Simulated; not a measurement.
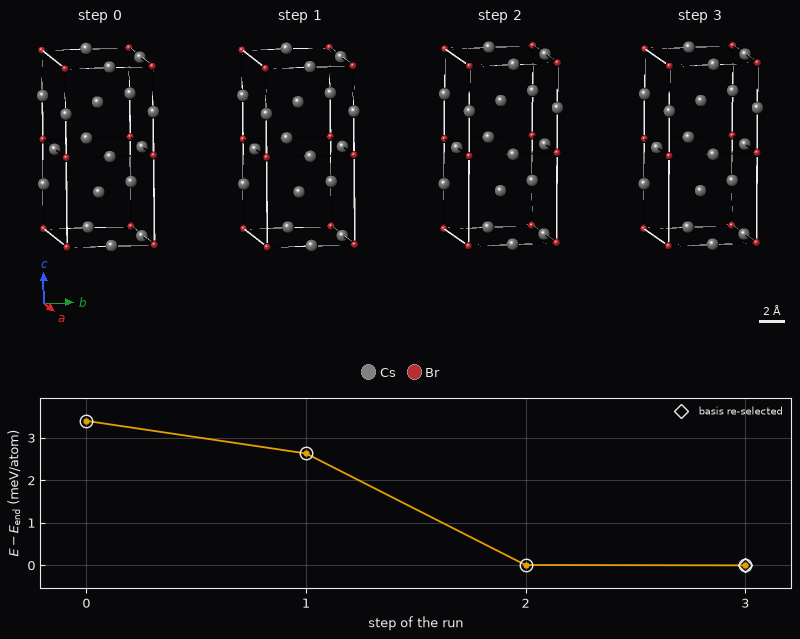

Frames of a relaxation of crystalline Cs$_{4}$Br (a generated structure, set up in P1) (coarse preliminary run), marked on the history of the run. A ball-and-stick model of the cell of the calculation, reduced to other axes, seen slightly off an axis. Lengths and directions refer to the drawn axes.

These are results of DFT PBE, scalar-relativistic, plane waves, PAW, not measurements. (plane-wave cutoff 420 eV; k-point mesh 4 × 4 × 2; occupations gaussian; smearing width 0.2 eV; no spin polarisation; cell and atoms relaxed; force threshold 0.025 eV/Å; at most 60 steps)

> Describe the path.

The atom that moves furthest relative to the cell is a Cs atom (0.076 Å roughly along +b). Largest moves by element: Cs 0.076 Å, Br 0.028 Å. The drawn cell changes as follows: a 7.513 → 7.557 Å (+0.6 %), b 7.539 → 7.564 Å (+0.3 %), c 14.941 → 15.079 Å (+0.9 %), α 91.9° → 90.6°, β 92.4° → 90.7°, γ 92.2° → 90.6°; the volume changes by +2.0 %. Near-neighbour distances that change, for instance: Br–Cs 3.651 → 3.761 Å, Br–Cs 3.695 → 3.774 Å, Br–Cs 3.845 → 3.790 Å, Br–Cs 3.720 → 3.774 Å. Among the angles between lasting bonds that change: Cs–Br–Cs 85.6° → 89.0°, Cs–Br–Cs 93.7° → 90.9°. The space group, which depends on the tolerance, stays P1 (No. 1). Over 2 accepted moves (3 points after the start) the energy falls by 3.4 meV per atom. The largest force component goes from 0.062 to 0.0057 eV/Å. Pressure: 0.09 GPa at the start and 0.01 GPa at the end. At 1 point the geometry stayed and the basis and grid were re-selected for the new cell (energy shift of less than 0.05 meV per atom at most each time). Energy changes below include the shifts from bases selected anew. From step 0 to 1: a Cs atom moves most (0.02 Å), volume +0.3 %, energy −0.8 meV per atom. From step 1 to 2: Cs atoms move most (0.06 Å), volume +1.7 %, energy −2.6 meV per atom. From step 2 to 3: energy 0.0 meV per atom.

```tsv
step	E − E(0), meV/atom	largest force component, eV/Å	pressure, GPa	volume, Å³/atom	note
0	0.00	0.0619	0.09	84.442	
1	-0.77	0.0537	0.08	84.728	
2	-3.39	0.0057	0.01	86.171	
3	-3.40	0.0057	0.01	86.171	same geometry, new basis
```

Timing: the PBE cell relaxation behind this (10 atoms in its input) took 3.3 min on one thread of Intel Xeon 6975P-C (Granite Rapids), with a peak memory of 1.1 GiB. The command was `dft run input.yaml --threads 1 --pin off --max-ram 3072MiB --backend cpu --events-out ev --progress --plain --runs-dir out`. The host was shared with other jobs. The program was a development build.
